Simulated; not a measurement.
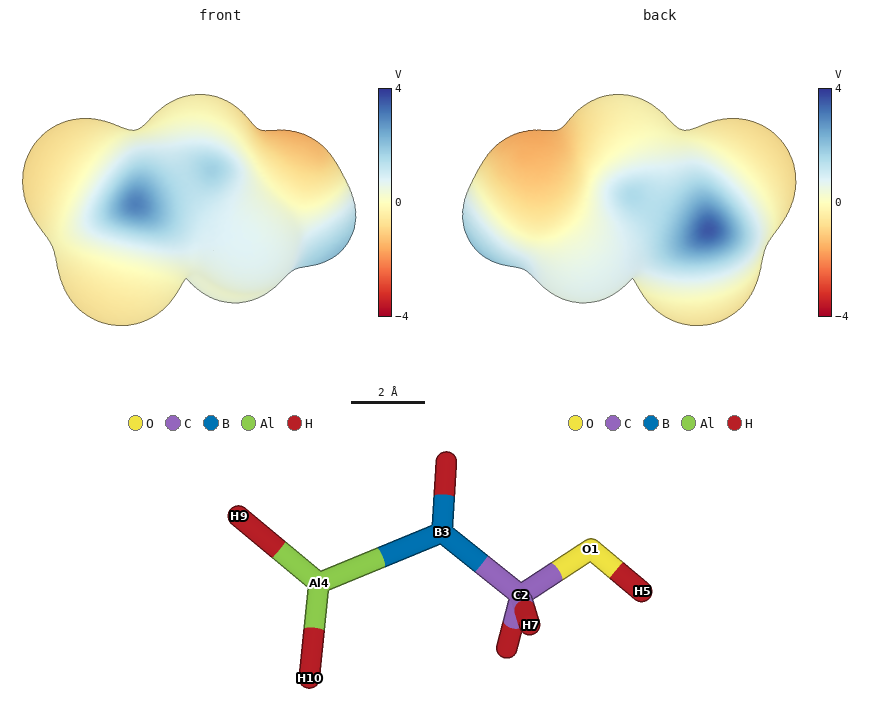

Figure 1: CH6AlBO. The molecular electrostatic potential painted on the density surface at 0.001 e/bohr³, seen from the front and from behind; the colour scale runs from red (negative) to blue (positive). The bare structure is drawn below in the same view.

The fields and orbitals are those of the mean-field reference, not of the correlated method.

All numbers below come from MP2, Gaussian basis.

| atom | x (Å) | y (Å) | z (Å) |
| --- | --- | --- | --- |
| O | -1.1154 | -1.1616 | -1.5885 |
| C | -0.3197 | -0.1754 | -1.0123 |
| B | -0.2764 | -0.4281 | 0.5400 |
| Al | 0.9980 | 0.7947 | 1.7480 |
| H | -1.1696 | -0.9173 | -2.5886 |
| H | 0.7067 | -0.2452 | -1.4396 |
| H | -0.6794 | 0.8554 | -1.1860 |
| H | -0.8157 | -1.2966 | 1.0395 |
| H | 0.9984 | 0.5397 | 3.3676 |
| H | 1.7562 | 1.9834 | 1.1228 |

Q: Describe the electrostatic potential map.

A: The most negative region (about −1.6 V) lies over O1, the most positive (about +3.2 V) over Al4. O1 is a likely acceptor of a hydrogen bond.

The run behind this (10 atoms in its input) took 6.3 s (wall time) on one thread of Arm Neoverse V1. The host was shared with other jobs. The program was a development build.
